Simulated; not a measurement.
# The 1T-NiS2 monolayer between two gates

Aim: charge, voltage and capacitance of the 1T-NiS2 monolayer in a field-effect set-up.

Program: an electronic-structure code. Level of theory: plane-wave DFT, PBE-D3(BJ), built-in PAW. Results are calculated unless marked as measured.

**1. The starting structure**

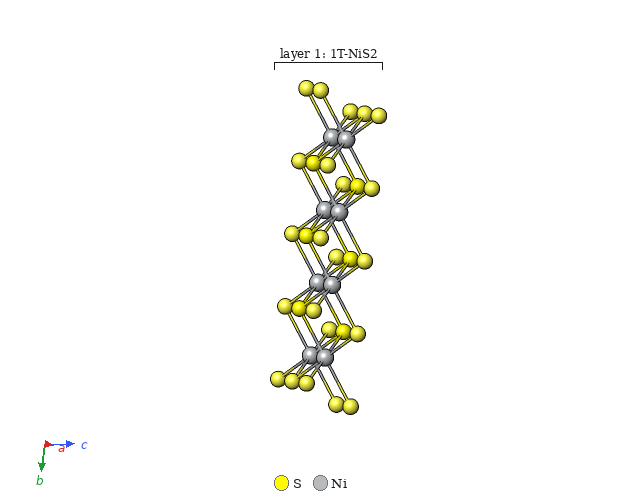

Start, viewed from the side, with the c axis across the page; sulfur yellow, nickel light grey. 1×3×1 cells are drawn. Some periodic images of atoms are drawn too.

The cell holds 3 atoms: 2 S and 1 Ni. Cell: a = 3.350 Å, b = 3.350 Å, c = 35.037 Å, α = 90.0°, β = 90.0°, γ = 120.0°. Vacuum lies along c.

**2. Relaxing the slab**

The starting cell is a guess, so the in-plane lattice and the atoms are relaxed first, with the slab cut off from its images along the normal.

File input.yaml:

```yaml
crystal:
  lattice:
    - [3.35, 0.0, 0.0]
    - [-1.675, 2.9011851027, 0.0]
    - [0.0, 0.0, 35.0374127393]
  atoms:
    - { symbol: S, position: [0.6666666667, 0.3333333333, 0.4709251828] }
    - { symbol: Ni, position: [0.0, 0.0, 0.5] }
    - { symbol: S, position: [0.3333333333, 0.6666666667, 0.5290748172] }
  periodic: [true, true, false]
kpoints:
  mp_grid: { grid: [12, 12, 1] }
hamiltonian:
  xc: pbe
  dispersion: d3bj
scf:
  occupations: { method: fermi_dirac, width: 0.05 }
  convergence: { dr2_threshold: 1.0e-09 }
relax:
  f_tol: 0.004
  max_steps: 90
  cell: {}
output:
  write_potential: true
  write_density: true
  volumetric_format: npy
```

The run is started by

```bash
> dft run input.yaml --threads 4 --pin off --max-ram 8192MiB --backend cpu --events-out ev --progress --plain --runs-dir out
```

Numbers of over 12 decimals in the logs are rounded to 6 here.

The log of the run:

```text
Warning: relax.cell: scf.convergence.dr2_threshold = 1e-9 eV is looser than the 2.0704032981e-10 eV advised for a relaxation that steers and ends on the stress (1e-10 eV for each atom of the cell: 3, times the square of relax.cell.stress_2d_tol = 0.05 N/m over 12.0 Å (the atoms' height at the walk's start and 5 Å past either face), 4.154e-2 GPa, over a crystal's default 0.05). What an SCF threshold leaves in a stress goes as its square root, and in the free energy as the threshold itself, and one threshold admits the most on a small cell: [figures from the program's tests cut] Set scf.convergence.dr2_threshold to 2.0704032981e-10 eV or tighter. [rest of the remark cut]
Engine: dft, aarch64-unknown-linux-gnu
Pseudopotentials: kind: paw
Pseudopotential: S, paw, valence charge 6, recommended cutoff 420 eV (normal), S.paw
Pseudopotential: Ni, paw, valence charge 18, recommended cutoff 420 eV (normal), Ni.paw
Functional definition: PBE
  parameter kappa = 0.804
  parameter beta = 0.066725
  exchange = pbe_x(kappa = kappa, mu = beta*pi^2/3)
  correlation = pbe_c(beta = beta)
Crystal: 3 atoms, lattice volume = 340.528 Å³
Basis set: ecut = 420 eV, 6753 PW (Γ), exchange–correlation on 48×48×480 points (8 copies of the dense FFT grid, shifted against one another)
Bands: 19, of which v1, the nominal top of the filled ones, is band 15 counted from 1 (14 counted from 0)
Symmetry: 12 space group operations
Space group: P-3m1 (ITA 164), of the structure as read, at distance tolerance 7.0e-5 Å
k-points: 19 of 144
Non-local potential: S, projectors of the file, l = 0: 2, l = 1: 2, l = 2: 2
Non-local potential: Ni, projectors of the file, l = 0: 3, l = 1: 2, l = 2: 3, l = 3: 1
PAW form: soft (Blöchl's): semilocal exchange-correlation on the pseudo side does not see the compensation charge
PAW one-centre angular grid: S, 110 points (default); XC on 64 Gauss nodes
PAW one-centre angular grid: Ni, 590 points (default); XC on 64 Gauss nodes
Initial density: superposition of atomic densities (neutral atoms: chi_scale 0, normalization atom), corrected by the library's trained network
Initial wavefunctions: pseudopotential atomic-orbital guess
Functional: x = pbe(κ = 0.804, μ = 0.219515), c = pbe(β = 0.066725)
SCF iter   1: F=—  HF=-7644.989290 eV  |F-HF|=—  |Δ(HF+E_count)|=         —  Δρ=2.65e-3  dr2=1.68e-2  ethr=1.77e-3  ⟨swp⟩=13.8  Hψ=3288  notcnv=0
preconditioner: auto → Resta (q_TF=auto, 1.820 Å⁻¹)  ε∞=2.1  [insulator: Δε(μ)=0.510 eV  Ē_g=9.020 eV  σ=0.050 eV  W_gap=0.99  n_scr=20 (ndim 8)  ℏωp=9.4 eV  f_vac=0.827  D(μ)=0.03/eV (n_scr^D=0)  ε∞_Penn≈2.1  vacuum switching on, ρ_ref=5.9e-3 e/Å³]
SCF iter   2: F=—  HF=-7644.997308 eV  |F-HF|=—  |Δ(HF+E_count)|=   8.02e-3  Δρ=6.19e-3  dr2=1.00e-1  ethr=5.60e-5  ⟨swp⟩=3.4  Hψ=1115  notcnv=0
preconditioner: auto → LDOS  [insulator: Δε(μ)=0.420 eV  Ē_g=9.060 eV  σ=0.050 eV  W_gap=0.97  n_scr=20 (ndim 8)  ℏωp=9.4 eV  f_vac=0.828  D(μ)=0.07/eV (n_scr^D=2)  ε∞_Penn≈2.1  β→1.0]
SCF iter   3: F=—  HF=-7644.989151 eV  |F-HF|=—  |Δ(HF+E_count)|=   8.16e-3  Δρ=2.13e-3  dr2=1.17e-2  ethr=5.60e-5  ⟨swp⟩=3.2  Hψ=773  notcnv=0
SCF iter   4: F=—  HF=-7644.987910 eV  |F-HF|=—  |Δ(HF+E_count)|=   1.24e-3  Δρ=1.35e-4  dr2=4.49e-5  ethr=3.91e-5  ⟨swp⟩=2.7  Hψ=627  notcnv=0
SCF iter   5: F=—  HF=-7644.987973 eV  |F-HF|=—  |Δ(HF+E_count)|=   6.25e-5  Δρ=1.08e-4  dr2=2.32e-5  ethr=1.50e-7  ⟨swp⟩=3.4  Hψ=913  notcnv=0
SCF iter   6: F=—  HF=-7644.987964 eV  |F-HF|=—  |Δ(HF+E_count)|=   8.48e-6  Δρ=5.00e-5  dr2=4.73e-6  ethr=7.72e-8  ⟨swp⟩=2.7  Hψ=606  notcnv=0
SCF iter   7: F=—  HF=-7644.987958 eV  |F-HF|=—  |Δ(HF+E_count)|=   6.39e-6  Δρ=1.65e-5  dr2=5.14e-7  ethr=1.58e-8  ⟨swp⟩=2.5  Hψ=656  notcnv=0
SCF iter   8: F=—  HF=-7644.987928 eV  |F-HF|=—  |Δ(HF+E_count)|=   3.01e-5  Δρ=2.47e-6  dr2=1.34e-8  ethr=1.71e-9  ⟨swp⟩=3.0  Hψ=778  notcnv=0
SCF iter   9: F=-7644.987928 eV  HF=-7644.987928 eV  |F-HF|=6.80e-10  |Δ(HF+E_count)|=   3.91e-9  Δρ=1.40e-7  dr2=7.19e-11  ethr=3.33e-12  ⟨swp⟩=10.9  Hψ=3601  notcnv=0
SCF 1 converged in 9 iterations: F = -7644.987928 eV  dr2 = 7.19e-11
  greatest PAW one-centre occupation: 1.000 electrons in one spin orbital (limit 2), on the Ni atom at site 1 (counted from 0), in its partial waves of l = 1
relax step   1: F+E_penalty+E_count = -7644.98792786 eV  Δ(F+E_penalty+E_count) = +0.000e0 eV  max|allowed force component| = 1.949e0 eV/Å  Δτ_max = 0.0000 Å  P = +4.377 N/m  Ω = 340.528 Å³  fix = [c, alpha, beta]  reactions: c +0.000 N/m  (9 SCF iters, accepted)
Crystal: 3 atoms, lattice volume = 332.223 Å³
Basis set: ecut = 420 eV, 6597 PW (Γ), exchange–correlation on 48×48×480 points (8 copies of the dense FFT grid, shifted against one another)
Initial density: handed on by an earlier stage of this run
Initial wavefunctions: those handed on with the density
iter 1 solved again at ethr=1.23e-4 eV; its pass at ethr=3.10e-3 eV (dr2=3.68e-2 eV) is discarded
SCF iter   1: F=—  HF=-7645.254906 eV  |F-HF|=—  |Δ(HF+E_count)|=         —  Δρ=5.78e-3  dr2=3.77e-2  ethr=1.23e-4  ⟨swp⟩=3.2  Hψ=2967  notcnv=0
preconditioner: auto → Resta (q_TF=auto, 1.827 Å⁻¹)  ε∞=2.2  [insulator: Δε(μ)=0.694 eV  Ē_g=8.772 eV  σ=0.050 eV  W_gap=1.00  n_scr=20 (ndim 8)  ℏωp=9.6 eV  f_vac=0.821  D(μ)=0.00/eV (n_scr^D=0)  ε∞_Penn≈2.2  vacuum switching on, ρ_ref=5.6e-3 e/Å³]
SCF iter   2: F=—  HF=-7645.264800 eV  |F-HF|=—  |Δ(HF+E_count)|=   9.89e-3  Δρ=8.33e-3  dr2=1.68e-1  ethr=1.23e-4  ⟨swp⟩=2.3  Hψ=617  notcnv=0  recentre
SCF iter   3: F=—  HF=-7645.252911 eV  |F-HF|=—  |Δ(HF+E_count)|=   1.19e-2  Δρ=4.70e-3  dr2=4.02e-2  ethr=1.23e-4  ⟨swp⟩=3.8  Hψ=952  notcnv=0
SCF iter   4: F=—  HF=-7645.248528 eV  |F-HF|=—  |Δ(HF+E_count)|=   4.38e-3  Δρ=1.90e-3  dr2=3.25e-3  ethr=1.23e-4  ⟨swp⟩=2.5  Hψ=505  notcnv=0
SCF iter   5: F=—  HF=-7645.248712 eV  |F-HF|=—  |Δ(HF+E_count)|=   1.84e-4  Δρ=1.13e-3  dr2=2.79e-3  ethr=1.08e-5  ⟨swp⟩=3.0  Hψ=734  notcnv=0
SCF iter   6: F=—  HF=-7645.248412 eV  |F-HF|=—  |Δ(HF+E_count)|=   3.00e-4  Δρ=2.99e-4  dr2=1.47e-4  ethr=9.30e-6  ⟨swp⟩=1.5  Hψ=410  notcnv=0
SCF iter   7: F=—  HF=-7645.248401 eV  |F-HF|=—  |Δ(HF+E_count)|=   1.12e-5  Δρ=2.65e-5  dr2=1.59e-6  ethr=4.91e-7  ⟨swp⟩=2.8  Hψ=719  notcnv=0
SCF iter   8: F=—  HF=-7645.248370 eV  |F-HF|=—  |Δ(HF+E_count)|=   3.11e-5  Δρ=3.88e-6  dr2=4.78e-8  ethr=5.30e-9  ⟨swp⟩=3.3  Hψ=770  notcnv=0
SCF iter   9: F=—  HF=-7645.248370 eV  |F-HF|=—  |Δ(HF+E_count)|=   5.34e-8  Δρ=9.13e-7  dr2=1.50e-9  ethr=1.59e-10  ⟨swp⟩=3.2  Hψ=798  notcnv=0
[...]
SCF iter   1: F=—  HF=-7645.267660 eV  |F-HF|=—  |Δ(HF+E_count)|=         —  Δρ=1.37e-3  dr2=2.11e-3  ethr=6.98e-6  ⟨swp⟩=3.7  Hψ=2794  notcnv=0
preconditioner: auto → Resta (q_TF=auto, 1.828 Å⁻¹)  ε∞=2.2  [insulator: Δε(μ)=0.516 eV  Ē_g=8.661 eV  σ=0.050 eV  W_gap=0.99  n_scr=20 (ndim 8)  ℏωp=9.6 eV  f_vac=0.820  D(μ)=0.02/eV (n_scr^D=0)  ε∞_Penn≈2.2  vacuum switching on, ρ_ref=5.4e-3 e/Å³]
SCF iter   2: F=—  HF=-7645.267569 eV  |F-HF|=—  |Δ(HF+E_count)|=   9.05e-5  Δρ=1.33e-3  dr2=3.76e-3  ethr=6.98e-6  ⟨swp⟩=2.2  Hψ=493  notcnv=0
SCF iter   3: F=—  HF=-7645.268310 eV  |F-HF|=—  |Δ(HF+E_count)|=   7.40e-4  Δρ=2.08e-3  dr2=1.18e-2  ethr=6.98e-6  ⟨swp⟩=3.2  Hψ=770  notcnv=0  recentre
SCF iter   4: F=—  HF=-7645.267195 eV  |F-HF|=—  |Δ(HF+E_count)|=   1.11e-3  Δρ=1.87e-4  dr2=5.54e-5  ethr=6.98e-6  ⟨swp⟩=2.8  Hψ=650  notcnv=0
SCF iter   5: F=—  HF=-7645.267228 eV  |F-HF|=—  |Δ(HF+E_count)|=   3.27e-5  Δρ=6.61e-5  dr2=1.14e-5  ethr=1.85e-7  ⟨swp⟩=3.3  Hψ=766  notcnv=0
SCF iter   6: F=—  HF=-7645.267231 eV  |F-HF|=—  |Δ(HF+E_count)|=   3.21e-6  Δρ=6.98e-6  dr2=1.59e-7  ethr=3.79e-8  ⟨swp⟩=2.3  Hψ=567  notcnv=0
SCF iter   7: F=—  HF=-7645.267203 eV  |F-HF|=—  |Δ(HF+E_count)|=   2.82e-5  Δρ=1.61e-6  dr2=8.67e-9  ethr=5.30e-10  ⟨swp⟩=3.4  Hψ=841  notcnv=0
SCF iter   8: F=—  HF=-7645.267203 eV  |F-HF|=—  |Δ(HF+E_count)|=   2.10e-8  Δρ=6.24e-7  dr2=1.12e-9  ethr=2.89e-11  ⟨swp⟩=3.2  Hψ=727  notcnv=0
SCF iter   9: F=-7645.267203 eV  HF=-7645.267203 eV  |F-HF|=2.33e-10  |Δ(HF+E_count)|=   1.74e-9  Δρ=1.67e-7  dr2=8.12e-11  ethr=3.33e-12  ⟨swp⟩=10.6  Hψ=2643  notcnv=0
SCF 3 converged in 9 iterations: F = -7645.267203 eV  dr2 = 8.12e-11
relax step   3: F+E_penalty+E_count = -7645.26720290 eV  Δ(F+E_penalty+E_count) = -1.883e-2 eV  max|allowed force component| = 5.998e-2 eV/Å  Δτ_max = 0.0353 Å  P = +0.467 N/m  Ω = 331.864 Å³  energy of the carried Pulay correction = +2.100e-4 eV  fix = [c, alpha, beta]  reactions: c +0.000 N/m  (9 SCF iters, accepted)
[...]
relax step   4: F+E_penalty+E_count = -7645.26792600 eV  Δ(F+E_penalty+E_count) = -7.231e-4 eV  max|allowed force component| = 4.022e-3 eV/Å  Δτ_max = 0.0016 Å  P = +0.102 N/m  Ω = 333.156 Å³  energy of the carried Pulay correction = +1.784e-4 eV  fix = [c, alpha, beta]  reactions: c +0.000 N/m  (7 SCF iters, accepted)
[...]
relax step   5: F+E_penalty+E_count = -7645.26796003 eV  Δ(F+E_penalty+E_count) = -3.404e-5 eV  max|allowed force component| = 4.585e-4 eV/Å  Δτ_max = 0.0008 Å  P = +0.009 N/m  Ω = 333.647 Å³  energy of the carried Pulay correction = +1.663e-4 eV  fix = [c, alpha, beta]  reactions: c +0.000 N/m  (7 SCF iters, accepted)
Initial wavefunctions: pseudopotential atomic-orbital guess (no wavefunctions were taken with the density)
iter 1 solved again at ethr=4.20e-7 eV; its pass at ethr=3.10e-3 eV (dr2=1.26e-4 eV) is discarded
SCF iter   1: F=—  HF=-7645.267838 eV  |F-HF|=—  |Δ(HF+E_count)|=         —  Δρ=5.74e-6  dr2=1.84e-8  ethr=4.20e-7  ⟨swp⟩=5.3  Hψ=4708  notcnv=0
eigensolver tolerance schedule: the retry pair's looser diagonalisation over-reported the residual by 6831.43 of it (diagonalisation noise at 12.40 of the residual, at the tolerance the schedule requests for it); recorded, not acted on — ethr = c·dr2/N_el stays at c = 1.0e-1
preconditioner: auto → Resta (q_TF=auto, 1.826 Å⁻¹)  ε∞=2.2  [insulator: Δε(μ)=0.526 eV  Ē_g=8.635 eV  σ=0.050 eV  W_gap=0.99  n_scr=20 (ndim 8)  ℏωp=9.5 eV  f_vac=0.821  D(μ)=0.02/eV (n_scr^D=0)  ε∞_Penn≈2.2  vacuum switching on, ρ_ref=5.4e-3 e/Å³]
SCF iter   2: F=—  HF=-7645.267835 eV  |F-HF|=—  |Δ(HF+E_count)|=   2.73e-6  Δρ=1.02e-5  dr2=2.56e-7  ethr=6.15e-11  ⟨swp⟩=5.8  Hψ=1407  notcnv=0
SCF iter   3: F=—  HF=-7645.267835 eV  |F-HF|=—  |Δ(HF+E_count)|=   1.67e-7  Δρ=2.62e-5  dr2=1.83e-6  ethr=6.15e-11  ⟨swp⟩=3.2  Hψ=818  notcnv=0  recentre
SCF iter   4: F=—  HF=-7645.267835 eV  |F-HF|=—  |Δ(HF+E_count)|=   1.75e-7  Δρ=1.09e-6  dr2=1.59e-9  ethr=6.15e-11  ⟨swp⟩=3.1  Hψ=826  notcnv=0
SCF iter   5: F=-7645.267835 eV  HF=-7645.267835 eV  |F-HF|=4.58e-10  |Δ(HF+E_count)|=  8.84e-10  Δρ=4.08e-7  dr2=1.99e-10  ethr=3.33e-12  ⟨swp⟩=15.6  Hψ=3313  notcnv=0
SCF 6 converged in 5 iterations: F = -7645.267835 eV  dr2 = 1.99e-10
relax step   6: F+E_penalty+E_count = -7645.26783495 eV  Δ(F+E_penalty+E_count) = +1.251e-4 eV  max|allowed force component| = 3.718e-4 eV/Å  Δτ_max = 0.0000 Å  P = +0.007 N/m  Ω = 333.647 Å³  fix = [c, alpha, beta]  reactions: c +0.000 N/m  stress off target by 7.18e-3 N/m on what of the cell is left free  SCF on the basis re-selected at this cell (its energy is not comparable with the rows above)  (5 SCF iters)
basis re-selected at this cell: Δ(F+E_penalty+E_count) = +1.251e-4 eV, ΔP = -0.002 N/m vs the last step (what re-selecting the basis moved, of the pressure what is left beyond the Pulay correction that the steps carried, after the strain that the cell walked since its last selection, with what the two solves' SCF thresholds leave and, on support functions, any second-order correction that the steps lacked; it is no m [...]
WARN: The output density's exchange-correlation potential varies sharply where the density is thin. Do not read a vacuum level from v_tot or v_xc, or from such a field of the output density. On a cell that repeats whose density bears no net charge and no dipole along the vacuum's axis use v_es (v_loc + v_h of the components); under efield.dipole_correction with no amplitude use v_es + v_field, which holds any externa [...]
SCF converged after 5 iterations
Free energy (F): -7645.267835 eV
Harris-Foulkes:  -7645.267835 eV  (|F-HF|=4.58e-10)
Internal energy: -7645.267553 eV  (E = F + TS)
E sigma→0 (E₀):  -7645.267694 eV
Entropy (-TS):   -0.000282 eV (-0.094 meV/atom)
Fermi energy:    -5.497309 eV
--- Per-component energies (eV) ---
  E_band       = -872.941964
  E_kinetic    = 494.131127
  E_local      = -71023.558869  (includes V_loc(G=0)·N_el)
  E_nonlocal   = 687.296128
  E_hartree    = 34889.692967
  E_xc         = -278.798686
  E_vxc        = -283.953412  (∫ρ·V_xc dr)
  E_paw        = -2825.443536  (= ΣΔE_a)
  E_vpaw       = -526.242163  (= ΣTr[D̂ρ^β])
  E_aug_tail   = 0.000544  (compensation charges beyond the density's cutoff)
  E_ewald      = 30412.136558
  E_disp       = -0.723786  (pairwise vdW)
  E_smearing   = -0.000282  (= −TS)
  E_closure    = -0.000000  (closes the sum)
  Σ components = -7645.267835   (vs F -7645.267835, Δ=0.00e0)
--- Forces (eV/Å), atoms counted from 1 ---
  atom   1  S     -0.00000000     0.00000000     0.00037176
  atom   2  Ni     0.00000000     0.00000000     0.00000000
  atom   3  S     -0.00000000     0.00000000    -0.00037176
  max |Σ_I F_I| component: 2.31e-18 eV/Å
--- 2D stress c σ (N/m, compression-positive) ---
        0.007184       0.000000       0.000000
       -0.000000       0.007184      -0.000000
        0.000000      -0.000000       0.000000
  P = ½ c Tr σ = 0.0072 N/m
--- Band table (eV; the first three rows and the last of 19) ---
  k-point 0: bands = [... 11 lower, -7.1560, -6.5891, -5.7315, -5.7315, -3.8556, -3.8556, -0.5805, -0.4342]
  k-point 1: bands = [... 11 lower, -7.2533, -6.4570, -6.0268, -5.8159, -4.2283, -3.9149, -0.4406, -0.3051]
  k-point 2: bands = [... 11 lower, -7.5422, -6.5385, -6.1652, -6.0847, -4.9498, -4.0164, -0.0728, 0.0248]
  k-point 18: bands = [... 11 lower, -8.7826, -8.0328, -7.2083, -7.2083, -4.9234, -4.9234, 1.1871, 2.8882]
  the weakly bound empty levels are not read free of the cell's end (no_gap_told)
--- Relaxed structure (5 steps of the walk, 5 accepted, 1 SCFs on fresh bases) ---
  F+E_penalty+E_count = -7645.26783495 eV   max|allowed force component| = 3.718e-4 eV/Å   (the final SCF, on the basis selected at the relaxed cell)
  cell:  # Å, volume = 333.6469 Å³
    - [3.315983, 0, 0]
    - [-1.657991, 2.871725, 0]
    - [0, 0, 35.0374127393]
  atoms:
    - { symbol: S, position: [0.666667, 0.333333, 0.466331] }
    - { symbol: Ni, position: [0, 0, 0.500000] }
    - { symbol: S, position: [0.333333, 0.666667, 0.533669] }
```

It took 12 s on 4 threads of Arm Neoverse V1, shared host; peak memory 0.66 GiB; 47 s of CPU time.

This run has no spin polarisation, although Ni can carry a moment.

The steps of the relaxation:

```tsv
step	energy less that of the first step (eV)	largest force component (eV/Å)	volume (Å³)
1	0.0000	1.9490	340.53
2	-0.2604	0.4965	332.22
3	-0.2793	0.0600	331.86
4	-0.2800	0.0040	333.16
5	-0.2800	0.0005	333.65
6*	-0.2799	0.0004	333.65
```

Relaxation steps marked * repeat the geometry before them on a plane-wave basis chosen anew for their cell, so energy and pressure can jump there.

Forces are held to the 12 operations that the run works with; a distortion that breaks them can't arise in this run.

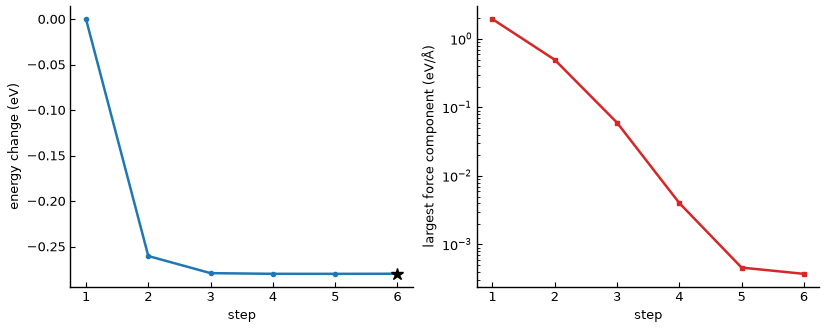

Energy and largest force along the relaxation. Stars mark steps on a basis chosen anew.

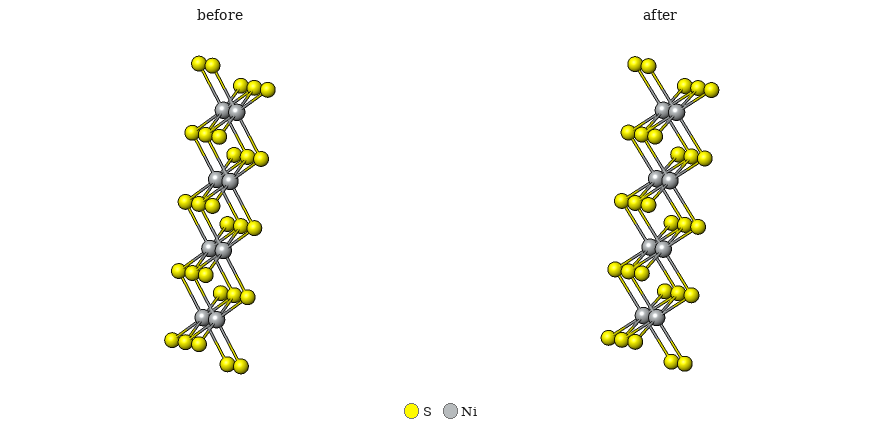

Before and after, at one scale.

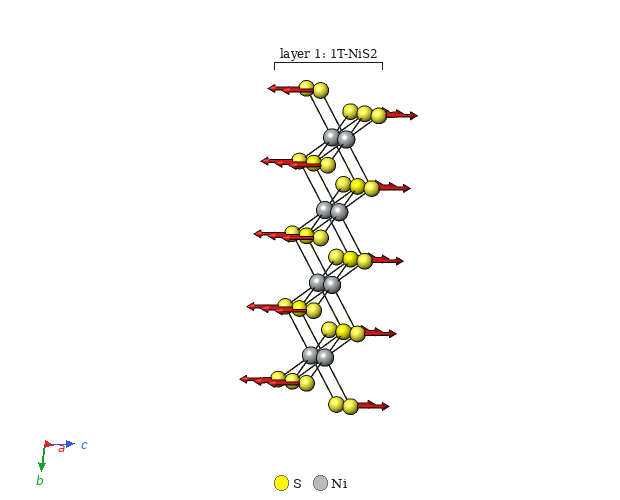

Displacements in the relaxation, exaggerated, measured against the changing cell; the longest in the cell stands for 0.16 Å. 1×3×1 cells are drawn. Some periodic images of atoms are drawn too.

```tsv
cell as run	before	after	change
a (Å)	3.350	3.316	-1.0 %
b (Å)	3.350	3.316	-1.0 %
```

The atoms that moved most (Å, along periodic axes as changes of fractional coordinates times the final cell, across vacuum about the mean position):

```tsv
atom	dx	dy	dz	length
S1	0.000	0.000	-0.161	0.161
S3	0.000	0.000	0.161	0.161
```

The relaxed structure:

```xyz
3
Lattice="3.3160 0.0000 0.0000 -1.6580 2.8717 0.0000 0.0000 0.0000 35.0374" Properties=species:S:1:pos:R:3
S     1.6580    0.9572   16.3390
Ni    0.0000    0.0000   17.5187
S     0.0000    1.9145   18.6984
```

Numbers from this step:

| Item | Value |
| --- | --- |
| energy at zero smearing | -7645.2677 eV |

The lattice constant a goes from 3.350 to 3.316 Å.

(Part 1 of 3 ends here.)

[Logs are printed without paths, hosts, clocks, repeated set-up lines and the standing remarks that a program may print on its own settings, such as how far it seeks lower states.]

[Hosts, paths, dates, database ids (printed as entryN), source tags and the programs' standing remarks are cut or masked in the printed files.]

[Maps of the electrostatic potential energy from the program leave out the sawtooth potential of an applied field or a dipole correction, so their vacuum need not be flat; planar profiles and work functions include it.]
